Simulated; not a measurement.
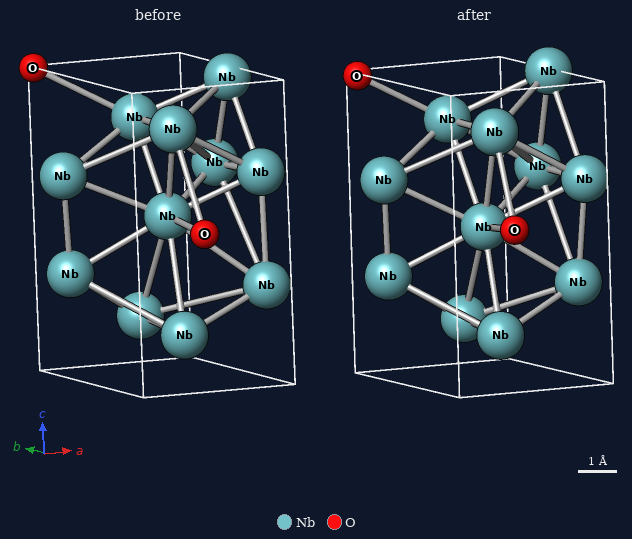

The structure of crystalline Nb$_{5}$O (a generated structure, set up in P1) (coarse preliminary run) before (left) and after (right) a relaxation, at one scale.

Style: ball-and-stick. Shown: the cell of the calculation, from a free direction.

Level of theory: DFT PBE, scalar-relativistic, plane waves, PAW.

The input:
```yaml
crystal:
  lattice:
    - [-2.4490390364, 4.0315620162, 0.0291893461]
    - [0.0118123426, 0.0449482956, 5.3449641649]
    - [7.1735919219, 3.9313772027, 0.050073206]
  atoms:
    - { symbol: Nb, position: [0.4579810842, 0.2549199962, 0.1625997264] }
    - { symbol: Nb, position: [0.9892918746, 0.2384252428, 0.6774651776] }
    - { symbol: Nb, position: [0.5162520124, 0.7630235613, 0.1795538208] }
    - { symbol: Nb, position: [0.9963269386, 0.6928570564, 0.6669008205] }
    - { symbol: Nb, position: [1.064776124, 0.7607848647, 0.3362350898] }
    - { symbol: Nb, position: [0.5168382204, 0.7467459549, 0.8321659858] }
    - { symbol: Nb, position: [0.9897456972, 0.2246716455, 0.3067115097] }
    - { symbol: Nb, position: [0.4662604543, 0.3022407311, 0.8349593167] }
    - { symbol: Nb, position: [0.534551568, 0.4870943287, 0.5299618934] }
    - { symbol: Nb, position: [-0.0123208141, 0.5266555745, 0.9635974178] }
    - { symbol: O, position: [0.0268174944, -0.0120301079, -0.0058634306] }
    - { symbol: O, position: [0.4534793461, 0.0146111517, 0.5157126721] }
basis:
  ecutwfc: 420
kpoints:
  mp_grid: { grid: [6, 4, 4] }
hamiltonian:
  xc: pbe
scf:
  occupations: { method: gaussian, width: 0.2 }
  lower_state_search: "off"
output:
  forces: true
  stress: true
  eigenvalues: true
relax:
  adjacent_minimum: "off"
  f_tol: 0.025
  max_steps: 60
  cell: { stress_tol: 0.25 }
```

Run as
```bash
dft run input.yaml --threads 1 --pin off --max-ram 2560MiB --backend cpu --events-out ev --progress --plain --runs-dir out
```

### Describe what moved and what it gained.

The run was cut off at its time limit before the relaxation converged, so the last structure is only a point on the way. The energy falls by 259 meV per atom in 2 geometry steps. The largest force component goes from 3.9 to 1.3 eV/Å. The pressure goes from 3.30 to 1.35 GPa. O12 moves most relative to the cell: 0.29 Å along [−3 0 1]. By element the largest moves are O 0.29 Å, Nb 0.28 Å. The volume changes by −2.3 %, with a 4.717 → 4.740 Å (+0.5 %), b 5.345 → 5.238 Å (−2.0 %), c 8.180 → 8.117 Å (−0.8 %), α 89.3° → 90.2°, β 92.6° → 91.9°, γ 89.3° → 91.1°. Among the contacts that change: Nb2–O12 2.865 → 2.457 Å, Nb2–Nb10 2.818 → 3.191 Å, Nb2–Nb6 3.713 → 3.357 Å, Nb5–Nb7 2.903 → 2.588 Å. Among the angles between lasting bonds that change: Nb2–O12–Nb9 71.7° → 80.6°, Nb5–O12–Nb9 129.4° → 125.1°, Nb1–O11–Nb10 127.9° → 125.9°. The space group stays P1 (No. 1).

The PBE cell relaxation behind this (12 atoms in its input) was stopped at its time limit after 8.2 min of wall time on one thread of Arm Neoverse V1, with a peak memory of 0.83 GiB. The host was shared, and the program was a development build.
